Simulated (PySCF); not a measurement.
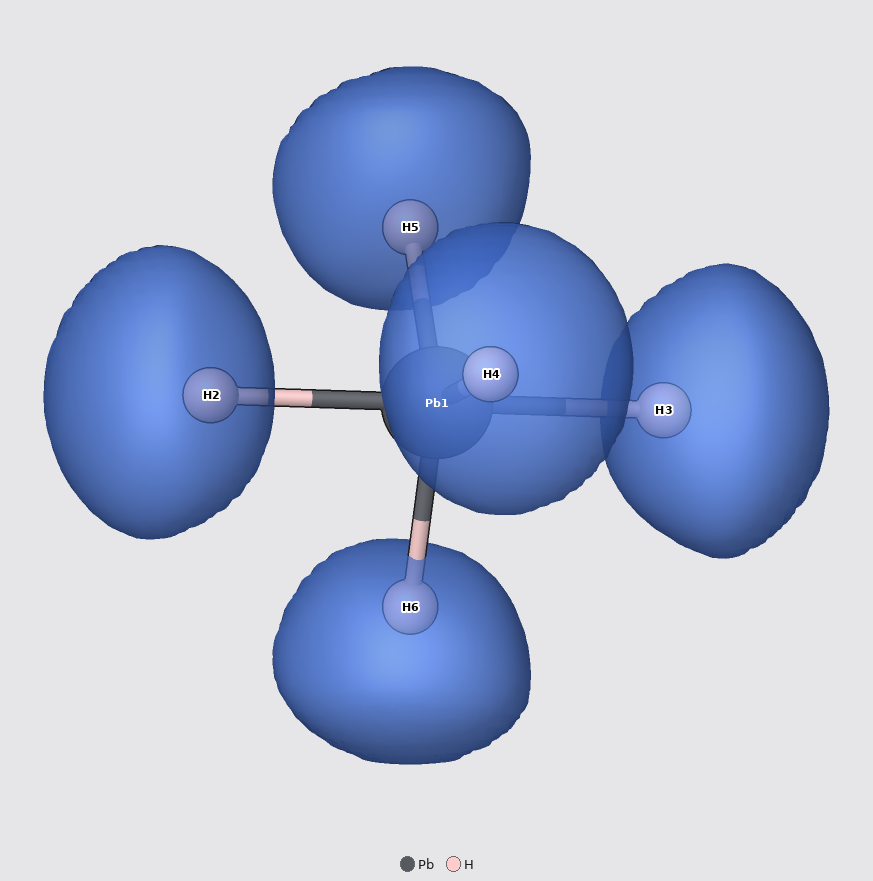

Figure. H5Pb (charge −1). Isosurface of the electron localisation function at 0.9 (blue), seen at a tilt. Core shells and regions of very low density are left out.

Core potentials replace the inner electrons of Pb; the highest occupied orbital lies above zero, a sign that basis and functional describe the outermost electron poorly.

These are results of RKS BP86, Pb def2-SVP with ECP60, H def2-SVP; non-relativistic Hamiltonian with scalar-relativistic core potentials where named; density fitting in PySCF, not measurements.

Input file:

```
mol = gto.M(atom='''
Pb     0.00000     0.00000    -0.00000
H      0.00000     0.00000     1.97931
H     -0.00000    -0.00000    -1.97931
H      1.87345    -0.00002    -0.00000
H     -0.93671     1.62246    -0.00000
H     -0.93674    -1.62244     0.00000''',
    basis={'Pb': 'def2-SVP', 'H': 'def2-SVP'},
    ecp={'Pb': 'def2-SVP'},
    charge=-1, spin=0)
mf = dft.RKS(mol, xc='B88,P86')
mf.grids.atom_grid = (75, 302)  # f atoms: at least (60, 302), unpruned
mf = mf.density_fit()  # Pb def2-universal-JKFIT, H def2-universal-JKFIT
mf.conv_tol = 1e-09; mf.max_cycle = 55
mf.kernel(dm0)
```

Run with:

```sh
OMP_NUM_THREADS=2 python run.py
```

Describe the localisation domains.

Answer. The surface consists of five regions around hydrogen nuclei.

Values along some short contacts:
Pb–H (1.87 Å): the ELF climbs to about 1 towards the hydrogen.

Run time: the PySCF run behind this (6 atoms in its input) needed 4 s of wall time on 2 threads of AMD EPYC 7R43 (Zen 3). The host was shared, so the time is rough.
